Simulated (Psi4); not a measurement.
**PBE/def2-TZVPD (core potential, sweep point 8) run of ZrO (SMILES [O][Zr])**

Aim: the vertical ionisation energy of ZrO at PBE/def2-TZVPD (core potential, sweep point 8), from 2 runs. 

The results are computed with Psi4 1.11.

7 further runs of the same task are left out: 3 that didn't finish, 4 set aside as unsound or not needed.

## 1. Starting point

ZrO has 2 atoms, charge 0, and is taken as a singlet. As SMILES, `[O][Zr]`. Geometry: the measured bond length.

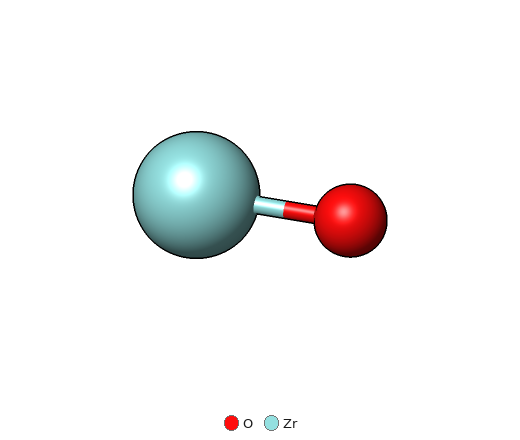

The structure, seen from a chosen angle (oxygen red, zirconium light teal).

## 2. The energy at PBE/def2-TZVPD (core potential, sweep point 8)

Contents of job.in:

```
memory 1600 MB

molecule system {
  0 1
  O      0.00000000     0.00000000     0.00000000
  Zr     0.00000000     0.00000000     3.23445523
  units bohr
  symmetry c1
}

set basis def2-TZVPD
set puream true
set scf_type pk
set dft_radial_points 250
set dft_spherical_points 1202

energy("pbe")
```

On the command line:

```sh
psi4 job.in job.out -n 1
```

job.out:

```text
[...]
    !!!  WARNING: ECP capability is in beta. Please check occupations closely.  !!!
[...]
  Running in c1 symmetry.
[...]
  Nuclear repulsion =   29.680423185205132
[...]
  Multiplicity = 1
[...]
  Nalpha       = 10
  Nbeta        = 10
[...]
    Number of basis functions: 80
[...]
   @RKS iter   1:  -121.68229383468579    2.10668e-01   1.37384e-02 DIIS/ADIIS
[...]
   @RKS iter  13:  -122.21929119235472   -7.38071e-09   1.61492e-07 DIIS
[...]
    Orbital Energies [Eh]
    ---------------------
    Doubly Occupied:
       1A    -18.767928     2A     -2.068716     3A     -1.258607
       4A     -1.243739     5A     -1.243739     6A     -0.799204
       7A     -0.321150     8A     -0.321150     9A     -0.314429
      10A     -0.168785
[...]
  @RKS Final Energy:  -122.21929119235472
   => Energetics <=
    Nuclear Repulsion Energy =             29.6804231852051323
    One-Electron Energy =                -240.6490714441219723
    Two-Electron Energy =                 103.0311071866898658
    DFT Exchange-Correlation Energy =     -14.2817501201277501
    Empirical Dispersion Energy =           0.0000000000000000
    VV10 Nonlocal Energy =                  0.0000000000000000
    Total Energy =                       -122.2192911923547172
[...]
 Multipole Moments:
 ------------------------------------------------------------------------------------
     Multipole            Electronic (a.u.)      Nuclear  (a.u.)        Total (a.u.)
 ------------------------------------------------------------------------------------
 L = 1.  Multiply by 2.5417464519 to convert [e a0] to [Debye]
 Dipole X            :          0.0000006            0.0000000            0.0000006
 Dipole Y            :          0.0000007            0.0000000            0.0000007
 Dipole Z            :         17.0105853          -16.1050989            0.9054864
 Magnitude           :                                                    0.9054864
[...]
```

Wall time 17 s (1 thread of Intel Xeon 6975P-C (Granite Rapids), shared host); peak memory 0.94 GiB.

## 3. The doublet cation, same level

Contents of calc.inp:

```
memory 1600 mb

molecule {
  1 2
  O      0.00000000     0.00000000     0.00000000
  Zr     0.00000000     0.00000000     3.23445523
  units bohr
  symmetry c1
}

set globals {
  reference uks
  puream true
  scf_type pk
  dft_radial_points 250
  dft_spherical_points 1202
  maxiter 150
}

e_tot, wfn = energy('pbe/def2-TZVPD', return_wfn=True)
```

On the command line:

```sh
psi4 -n 1 calc.inp calc.out
```

calc.out:

```text
[...]
    !!!  WARNING: ECP capability is in beta. Please check occupations closely.  !!!
[...]
  Running in c1 symmetry.
[...]
  Nuclear repulsion =   29.680423185205132
[...]
  Multiplicity = 2
[...]
  Nalpha       = 10
  Nbeta        = 9
[...]
    Number of basis functions: 80
[...]
   @UKS iter   1:  -121.45995489517878    4.33007e-01   1.39764e-02 DIIS/ADIIS
[...]
   @UKS iter  14:  -121.97111139849827   -8.01748e-08   8.59168e-07 DIIS
[...]
   @S^2 Observed:                7.548755799E-01
[...]
    Orbital Energies [Eh]
    ---------------------
    Alpha Occupied:
       1A    -18.949032     2A     -2.236800     3A     -1.440352
       4A     -1.417367     5A     -1.413353     6A     -0.976275
       7A     -0.500721     8A     -0.499169     9A     -0.492649
      10A     -0.361489
    Alpha Virtual:
      11A     -0.350798    12A     -0.330511    13A     -0.281891
      14A     -0.281469    15A     -0.236617    16A     -0.188725
      17A     -0.186369    18A     -0.110049    19A     -0.082838
      20A     -0.044816    21A     -0.044501    22A     -0.042472
      23A     -0.040007    24A     -0.037857    25A     -0.029528
[...]
  @UKS Final Energy:  -121.97111139849827
   => Energetics <=
    Nuclear Repulsion Energy =             29.6804231852051323
    One-Electron Energy =                -237.0398285618491059
    Two-Electron Energy =                  99.6597465191955223
    DFT Exchange-Correlation Energy =     -14.2714525410498236
    Empirical Dispersion Energy =           0.0000000000000000
    VV10 Nonlocal Energy =                  0.0000000000000000
    Total Energy =                       -121.9711113984982660
[...]
 Multipole Moments:
 ------------------------------------------------------------------------------------
     Multipole            Electronic (a.u.)      Nuclear  (a.u.)        Total (a.u.)
 ------------------------------------------------------------------------------------
 L = 1.  Multiply by 2.5417464519 to convert [e a0] to [Debye]
 Dipole X            :          0.0000053            0.0000000            0.0000053
 Dipole Y            :         -0.0000040            0.0000000           -0.0000040
 Dipole Z            :         18.3406189          -16.1050989            2.2355199
 Magnitude           :                                                    2.2355199
[...]
```

Run time: 33 s. Hardware: 1 thread of Intel Xeon 6975P-C (Granite Rapids), shared host; peak memory 0.94 GiB.

## 4. Outcome

Level: PBE/def2-TZVPD (core potential, sweep point 8).

```
                                          quantity          value
                         singlet ZrO: total energy  -122.21929 Eh
                        singlet ZrO: dipole moment         2.30 D
                          singlet ZrO: HOMO energy       -4.59 eV
                          singlet ZrO: LUMO energy       -4.30 eV
                        singlet ZrO: HOMO–LUMO gap        0.30 eV
                      doublet cation: total energy  -121.97111 Eh
doublet cation: HOMO energy (highest over α and β)       -9.84 eV
 doublet cation: LUMO energy (lowest over α and β)       -9.55 eV
                              doublet cation: ⟨S²⟩          0.755
vertical ionisation energy (to the doublet cation)       6.753 eV
```

In words: Removing an electron at fixed nuclei costs 6.75 eV (156 kcal/mol). The negative HOMO energy of the first species, 4.59 eV, lies 2.16 eV below that difference.
